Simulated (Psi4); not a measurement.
## Run report: AlNH$_{3}$S, property calculation

AlNH$_{3}$S, multiplicity 2, SMILES [NH2][Al][SH], computed with SCAN/cc-pVDZ, UKS (Psi4 1.11).

The geometry comes from this level: PBE0-D4/def2-TZVP.

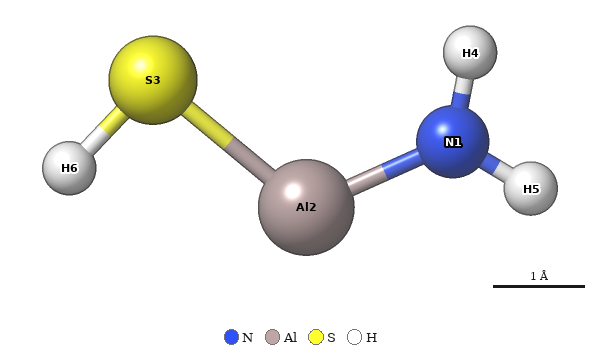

Figure 1. The structure as given in the input (ball-and-stick view, seen on its broad side; atoms are numbered from 1 in the order of the input). Sticks mark near contacts.

**Input file (calc.py)**
```python
import psi4

psi4.set_memory(1600000000)
psi4.set_num_threads(1)
psi4.set_output_file('psi4.out', False)

geom = psi4.geometry("""
0 2
N     -0.909500     0.196700    -0.977100
Al     0.142900    -0.793800     0.045400
S      1.372100     0.308200     1.511800
H     -0.980700     1.201900    -0.933300
H     -1.523300    -0.168400    -1.686700
H      1.940700    -0.808600     1.993700
symmetry c1
""")

options = {'reference': 'uks', 'puream': True, 'scf_type': 'pk', 'dft_radial_points': 99, 'dft_spherical_points': 590, 'maxiter': 150}
psi4.set_options(options)

e_tot, wfn = psi4.energy("scan/cc-pVDZ", molecule=geom, return_wfn=True)
psi4.oeprop(wfn, "DIPOLE", "QUADRUPOLE", "MULLIKEN_CHARGES", "LOWDIN_CHARGES", title="SCAN")
print(f'total energy {e_tot:.8f} hartree = {e_tot * 27.211386:.5f} eV')
for k, v in sorted(psi4.core.scalar_variables().items()):
    print(f'{k:45s} {v:18.10f}')
```

Run as:
```bash
python calc.py
```

**What the program printed**
```
Psi4 1.11 release

   => Loading Basis Set <=

    Name: CC-PVDZ
    Role: ORBITAL
    Keyword: BASIS

         ---------------------------------------------------------
                                   SCF
                              UKS Reference
                        1 Threads,   1525 MiB Core
         ---------------------------------------------------------

  ==> Geometry <==

    Molecular point group: c1
    Full point group: C1

    Geometry (in Angstrom), charge = 0, multiplicity = 2:

       Center              X                  Y                   Z               Mass
    ------------   -----------------  -----------------  -----------------  -----------------
         N           -1.362526653376     0.309664865798    -1.440993932014    14.003074004430
         AL          -0.310126653376    -0.680835134202    -0.418493932014    26.981538530000
         S            0.919073346624     0.421164865798     1.047906067986    31.972071174400
         H           -1.433726653376     1.314864865798    -1.397193932014     1.007825032230
         H           -1.976326653376    -0.055435134202    -2.150593932014     1.007825032230
         H            1.487673346624    -0.695635134202     1.529806067986     1.007825032230

  Running in c1 symmetry.

  Rotational constants: A =      0.84876  B =      0.11737  C =      0.10311 [cm^-1]
  Rotational constants: A =  25445.06789  B =   3518.67522  C =   3091.20716 [MHz]
  Nuclear repulsion =  122.153683006682357

  Charge       = 0
  Multiplicity = 2
  Electrons    = 39
  Nalpha       = 20
  Nbeta        = 19

  ==> Algorithm <==

  SCF Algorithm Type is PK.
  DIIS enabled.
  MOM disabled.
  Fractional occupation disabled.
  Guess Type is SAD.
  Energy threshold   = 1.00e-06
  Density threshold  = 1.00e-06
  Integral threshold = 1.00e-12

  ==> Primary Basis <==

  Basis Set: CC-PVDZ
    Blend: CC-PVDZ
    Number of shells: 31
    Number of basis functions: 65
    Number of Cartesian functions: 68
    Spherical Harmonics?: true
    Max angular momentum: 2

  ==> DFT Potential <==

   => LibXC <=

    Version 7.1.2

   => Composite Functional: SCAN <=

    Deriv               =              1
    GGA                 =           TRUE
    Meta                =           TRUE

    Exchange Hybrid     =          FALSE
    MP2 Hybrid          =          FALSE

   => Exchange Functionals <=

    1.0000   XC_MGGA_X_SCAN

   => Correlation Functionals <=

    1.0000   XC_MGGA_C_SCAN

   => LibXC Density Thresholds  <==

    XC_MGGA_C_SCAN:  1.00E-15
    XC_MGGA_X_SCAN:  1.00E-15

   => Molecular Quadrature <=

    Radial Scheme          =       TREUTLER
    Pruning Scheme         =           NONE
    Nuclear Scheme         =       TREUTLER

    Blocking Scheme        =         OCTREE
    BS radius alpha        =              1
    Pruning alpha          =              1
    Radial Points          =             99
    Spherical Points       =            590
    Total Points           =         334404
    Total Blocks           =           2464
    Max Points             =            256
    Max Functions          =             65
    Weights Tolerance      =       1.00E-15

  ==> Integral Setup <==

  Using in-core PK algorithm.
   Calculation information:
      Number of atoms:                   6
      Number of AO shells:              31
      Number of primitives:            137
      Number of atomic orbitals:        68
      Number of basis functions:        65

      Integral cutoff                 1.00e-12
      Number of threads:                 1

  Performing in-core PK
  Using 4603170 doubles for integral storage.
  We computed 118542 shell quartets total.
  Whereas there are 123256 unique shell quartets.

  ==> DiskJK: Disk-Based J/K Matrices <==

    J tasked:                  Yes
    K tasked:                   No
    wK tasked:                  No
    Memory [MiB]:              136
    Schwarz Cutoff:          1E-12

  Cached 50.0% of DFT collocation blocks in 0.653 [GiB].

  Minimum eigenvalue in the overlap matrix is 1.9005375983E-02.
  Reciprocal condition number of the overlap matrix is 4.2110418127E-03.
    Using symmetric orthogonalization.

  ==> Pre-Iterations <==

  SCF Guess: Superposition of Atomic Densities via on-the-fly atomic UHF (no occupation information).

   -------------------------
    Irrep   Nso     Nmo
   -------------------------
     A         65      65
   -------------------------
    Total      65      65
   -------------------------

  ==> Iterations <==

                        Total Energy        Delta E     RMS |[F,P]|

   @UKS iter SAD:  -696.77920943277263   -6.96779e+02   0.00000e+00
   @UKS iter   1:  -696.85775186399678   -7.85424e-02   1.37810e-02 DIIS/ADIIS
   @UKS iter   2:  -695.17349564153619    1.68426e+00   2.44635e-02 DIIS/ADIIS
   @UKS iter   3:  -697.18717703893719   -2.01368e+00   3.59550e-03 DIIS/ADIIS
   @UKS iter   4:  -697.22689754229884   -3.97205e-02   1.77824e-03 DIIS/ADIIS
   @UKS iter   5:  -697.23492340129849   -8.02586e-03   6.35720e-04 DIIS/ADIIS
   @UKS iter   6:  -697.23617661170601   -1.25321e-03   1.81974e-04 DIIS/ADIIS
   @UKS iter   7:  -697.23628549431896   -1.08883e-04   2.47889e-05 DIIS
   @UKS iter   8:  -697.23628815122959   -2.65691e-06   9.54847e-06 DIIS
   @UKS iter   9:  -697.23628855874813   -4.07519e-07   3.71782e-06 DIIS
   @UKS iter  10:  -697.23628863145814   -7.27100e-08   1.93177e-06 DIIS
   @UKS iter  11:  -697.23628864945795   -1.79998e-08   4.56037e-07 DIIS
  Energy and wave function converged.

  ==> Post-Iterations <==

   Electrons on quadrature grid:
      Nalpha   =   19.9999999257 ; deviation = -7.432e-08
      Nbeta    =   18.9999999242 ; deviation = -7.579e-08
      Ntotal   =   38.9999998499 ; deviation = -1.501e-07

   @Spin Contamination Metric:   3.961463627E-03
   @S^2 Expected:                7.500000000E-01
   @S^2 Observed:                7.539614636E-01
   @S   Expected:                5.000000000E-01
   @S   Observed:                5.000000000E-01

    Orbital Energies [Eh]
    ---------------------

    Alpha Occupied:

       1A    -88.529598     2A    -55.770976     3A    -14.144113
       4A     -7.845831     5A     -5.791859     6A     -5.789302
       7A     -5.784622     8A     -4.086567     9A     -2.624861
      10A     -2.623744    11A     -2.620601    12A     -0.796944
      13A     -0.679673    14A     -0.446885    15A     -0.409557
      16A     -0.366202    17A     -0.303698    18A     -0.249107
      19A     -0.223329    20A     -0.184835

    Alpha Virtual:

      21A     -0.044243    22A      0.014878    23A      0.020973
      24A      0.046707    25A      0.126765    26A      0.130409
      27A      0.182241    28A      0.214349    29A      0.225710
      30A      0.247686    31A      0.252421    32A      0.270739
      33A      0.306741    34A      0.315859    35A      0.428618
      36A      0.539572    37A      0.541843    38A      0.558711
      39A      0.574430    40A      0.599815    41A      0.647836
      42A      0.671928    43A      0.698083    44A      0.736485
      45A      0.766385    46A      0.814784    47A      0.880289
      48A      0.997681    49A      1.069056    50A      1.082060
      51A      1.156375    52A      1.268898    53A      1.458289
      54A      1.480975    55A      1.503227    56A      1.670108
      57A      1.808118    58A      2.035806    59A      2.096782
      60A      2.115993    61A      2.158174    62A      2.274783
      63A      2.448364    64A      2.844735    65A      2.994260

    Beta Occupied:

       1A    -88.528508     2A    -55.768492     3A    -14.142989
       4A     -7.845108     5A     -5.791389     6A     -5.786744
       7A     -5.784187     8A     -4.084151     9A     -2.622162
      10A     -2.619277    11A     -2.617079    12A     -0.795561
      13A     -0.674452    14A     -0.444857    15A     -0.401364
      16A     -0.362026    17A     -0.292791    18A     -0.246576
      19A     -0.223023

    Beta Virtual:

      20A     -0.102256    21A     -0.005838    22A      0.018437
      23A      0.044319    24A      0.060922    25A      0.136870
      26A      0.140067    27A      0.210663    28A      0.225195
      29A      0.238520    30A      0.270928    31A      0.289628
      32A      0.295329    33A      0.325062    34A      0.337014
      35A      0.437679    36A      0.542104    37A      0.555342
      38A      0.562070    39A      0.584332    40A      0.606891
      41A      0.656632    42A      0.679640    43A      0.710560
      44A      0.748807    45A      0.776616    46A      0.815521
      47A      0.888684    48A      1.005539    49A      1.077661
      50A      1.089528    51A      1.158274    52A      1.272886
      53A      1.459898    54A      1.485838    55A      1.509547
      56A      1.675814    57A      1.814932    58A      2.042249
      59A      2.101776    60A      2.120279    61A      2.160859
      62A      2.277705    63A      2.454974    64A      2.850253
      65A      3.001443

    Final Occupation by Irrep:
              A
    DOCC [    19 ]
    SOCC [     1 ]
    NA   [    20 ]
    NB   [    19 ]

  @UKS Final Energy:  -697.23628864945795

   => Energetics <=

    Nuclear Repulsion Energy =            122.1536830066823569
    One-Electron Energy =               -1207.0231097802966360
    Two-Electron Energy =                 440.0900521058374579
    DFT Exchange-Correlation Energy =     -52.4569139816810974
    Empirical Dispersion Energy =           0.0000000000000000
    VV10 Nonlocal Energy =                  0.0000000000000000
    Total Energy =                       -697.2362886494579470

  UHF NO Occupations:
  HONO-2 :   18  A 1.9994004
  HONO-1 :   19  A 1.9987599
  HONO-0 :   20  A 1.0000000
  LUNO+0 :   21  A 0.0012401
  LUNO+1 :   22  A 0.0005996
  LUNO+2 :   23  A 0.0000811
  LUNO+3 :   24  A 0.0000277

Computation Completed

Properties will be evaluated at   0.000000,   0.000000,   0.000000 [a0]

Properties computed using the SCF density matrix

 Multipole Moments:

 ------------------------------------------------------------------------------------
     Multipole            Electronic (a.u.)      Nuclear  (a.u.)        Total (a.u.)
 ------------------------------------------------------------------------------------

 L = 1.  Multiply by 2.5417464519 to convert [e a0] to [Debye]
 Dipole X            :          1.1009272           -1.4863442           -0.3854170
 Dipole Y            :         -1.4310422            1.1701747           -0.2608675
 Dipole Z            :          1.0222690           -1.4718384           -0.4495694
 Magnitude           :                                                    0.6470787

 ------------------------------------------------------------------------------------

	total time  =         83 seconds =       1.38 minutes

Properties will be evaluated at   0.000000,   0.000000,   0.000000 [a0]

Properties computed using the SCAN density matrix

 Multipole Moments:

 ------------------------------------------------------------------------------------
     Multipole            Electronic (a.u.)      Nuclear  (a.u.)        Total (a.u.)
 ------------------------------------------------------------------------------------

 L = 1.  Multiply by 2.5417464519 to convert [e a0] to [Debye]
 Dipole X            :          1.1009272           -1.4863442           -0.3854170
 Dipole Y            :         -1.4310422            1.1701747           -0.2608675
 Dipole Z            :          1.0222690           -1.4718384           -0.4495694
 Magnitude           :                                                    0.6470787

 L = 2.  Multiply by 1.3450342976 to convert [e a0^2] to [Debye ang]
 Quadrupole XX       :       -151.4463653          128.3277052          -23.1186600
 Quadrupole XY       :        -13.0640575           11.3353664           -1.7286911
 Quadrupole XZ       :       -138.2752429          140.5925747            2.3173318
 Quadrupole YY       :        -65.3879665           41.9641148          -23.4238518
 Quadrupole YZ       :        -18.9860662           17.3547444           -1.6313218
 Quadrupole ZZ       :       -177.7559265          154.6244416          -23.1314849
 Traceless XX        :        -19.9162792           20.0222847            0.1060055
 Traceless YY        :         66.1421196          -66.3413058           -0.1991862
 Traceless ZZ        :        -46.2258404           46.3190211            0.0931807

 ------------------------------------------------------------------------------------
  Mulliken Charges: (a.u.)
   Center  Symbol    Alpha    Beta     Spin     Total
       1     N     3.68400  3.67803  0.00598 -0.36203
       2    AL     6.78120  5.91454  0.86667  0.30426
       3     S     8.19336  8.08058  0.11278 -0.27394
       4     H     0.45864  0.43614  0.02249  0.10522
       5     H     0.44417  0.44591 -0.00173  0.10992
       6     H     0.43863  0.44481 -0.00618  0.11656

   Total alpha = 20.00000, Total beta = 19.00000, Total charge =  0.00000

  Lowdin Charges: (a.u.)
   Center  Symbol    Alpha    Beta     Spin     Total
       1     N     3.56802  3.55178  0.01624 -0.11981
       2    AL     6.95658  6.09451  0.86207 -0.05108
       3     S     8.03351  7.93334  0.10017  0.03316
       4     H     0.47903  0.46215  0.01689  0.05882
       5     H     0.47160  0.46986  0.00175  0.05854
       6     H     0.49126  0.48837  0.00289  0.02037

  Total alpha = 20.00000, Total beta = 19.00000, Total charge =  0.00000
```

**Standard output**
```
total energy -697.23628865 hartree = -18972.76578 eV
CURRENT ENERGY                                   -697.2362886495
CURRENT REFERENCE ENERGY                         -697.2362886495
DD SOLVATION ENERGY                                 0.0000000000
DFT FUNCTIONAL TOTAL ENERGY                      -697.2362886495
DFT TOTAL ENERGY                                 -697.2362886495
DFT VV10 ENERGY                                     0.0000000000
DFT XC ENERGY                                     -52.4569139817
GRID ELECTRONS ALPHA                               19.9999999257
GRID ELECTRONS BETA                                18.9999999242
GRID ELECTRONS TOTAL                               38.9999998499
NUCLEAR REPULSION ENERGY                          122.1536830067
ONE-ELECTRON ENERGY                             -1207.0231097803
PCM POLARIZATION ENERGY                             0.0000000000
PE ENERGY                                           0.0000000000
SCF ITERATION ENERGY                             -697.2362886495
SCF ITERATIONS                                     11.0000000000
SCF TOTAL ENERGY                                 -697.2362886495
TWO-ELECTRON ENERGY                               440.0900521058
XC GRID RADIAL POINTS                              99.0000000000
XC GRID SPHERICAL POINTS                          590.0000000000
XC GRID TOTAL POINTS                           334404.0000000000
```

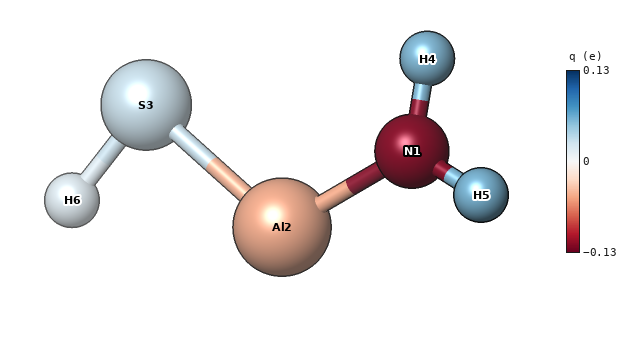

Figure 2. Löwdin charges, as the colour of each atom (ball-and-stick view, seen at a tilt; atoms are numbered from 1 in the order of the input). By element: N −0.12, Al −0.05, S +0.03 and H +0.02 to +0.06 e.

**Results in brief**

```json
{"quantity": "outcome", "value": "converged"}
{"quantity": "total energy", "value": "−697.236289 hartree"}
{"quantity": "basis functions", "value": "65"}
{"quantity": "⟨S²⟩", "value": "0.754"}
{"quantity": "dipole moment", "value": "1.64 D"}
{"quantity": "hardware", "value": "1 thread of Intel Xeon @ 2.50GHz (Skylake/Cascade Lake), 189 GiB of memory available, shared host"}
{"quantity": "wall time", "value": "85 s"}
{"quantity": "peak memory", "value": "1 GiB"}
```
